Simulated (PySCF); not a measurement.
## Electronic structure of C5H6O in real space

```xyz
12

C     2.0591   -0.3343   -0.8491
C     1.0664   -0.6783   -0.0992
C     0.0519   -1.0078    0.6511
C    -1.1899   -0.2168    0.7639
C    -1.2375    1.0447   -0.0622
O    -2.1002   -0.5712    1.4760
H     2.8635    0.2812   -0.4801
H     2.1360   -0.6595   -1.8741
H     0.0780   -1.9109    1.2467
H    -1.1199    0.7986   -1.1151
H    -0.4199    1.7023    0.2245
H    -2.1863    1.5515    0.0915
```

Geometry: GFN2-xTB.

Method: PySCF 2.14.0, KT2/pcSseg-1, SCF density, in a water solvent model, non-relativistic.

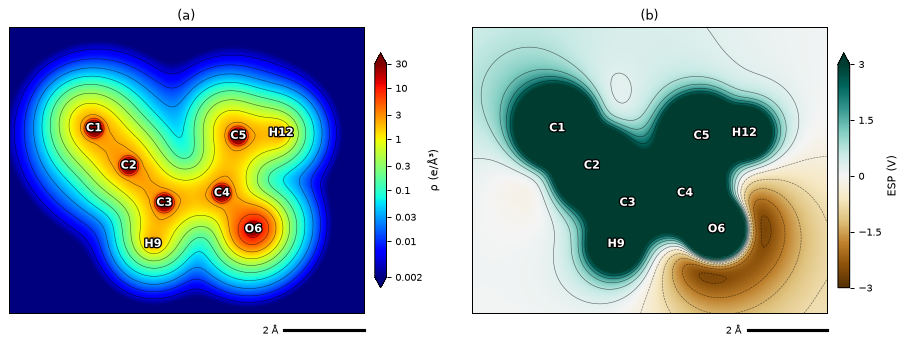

Figure 1. (a) total electron density; (b) molecular electrostatic potential on the plane of atoms C4, C5 and H12.

Interpret the plot.

The plane passes through C, O and H nuclei.
C–O (1.21 Å): ρ at the midpoint is about 3.3 e/Å³.
C–C (1.29 Å): ρ is about 2.4 e/Å³ halfway.
C–H (1.08 Å): ρ at the midpoint is about 2 e/Å³.
C–C (1.48 Å): the density is about 1.8 e/Å³ at the midpoint.
In this plane, outside the dense part of the molecule, the potential is most negative (−2.6 V) near O6.

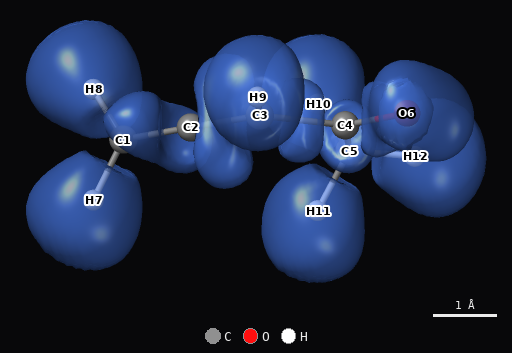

Figure 2. Isosurface of the electron localisation function at 0.75 (blue), seen from one side. Core shells and regions of very low density are left out.

What do the ELF domains correspond to?

The ELF exceeds this value in four regions between bonded C–C atoms (shared pairs), six regions around hydrogen nuclei and one region on O in which the atom's valence shell and bonds are merged.


C–O (1.21 Å): the ELF peaks at about 0.85 between the atoms (a multiple bond). C–C (1.29 Å): the ELF peaks at about 0.90 between the atoms: a short, multiple covalent bond.

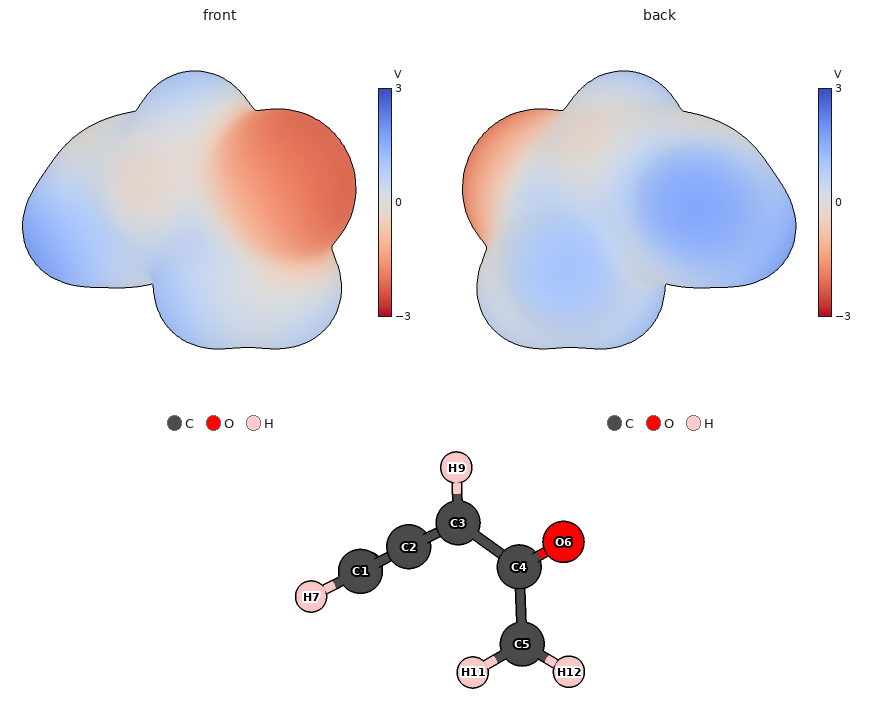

Figure 3. The electrostatic potential painted on the density surface at 0.002 e/bohr³, seen from the front and from behind; the colour scale runs from red (negative) to blue (positive). The bare structure is drawn below in the same view.

Where is the surface potential most negative and most positive?

The most negative region (about −2.1 V, or −48 kcal/mol for a unit charge) lies over O6, the most positive (about +1.6 V, or +37 kcal/mol for a unit charge) over H7 and H8. O6 is a likely acceptor of a hydrogen bond.

Time and hardware: the KT2/pcSseg-1 NMR shielding run behind this (12 atoms in its input) took 20 s (wall time) on one thread of Arm Neoverse N1, with a peak memory of 0.65 GiB. The host was shared with other jobs, which can slow a run.
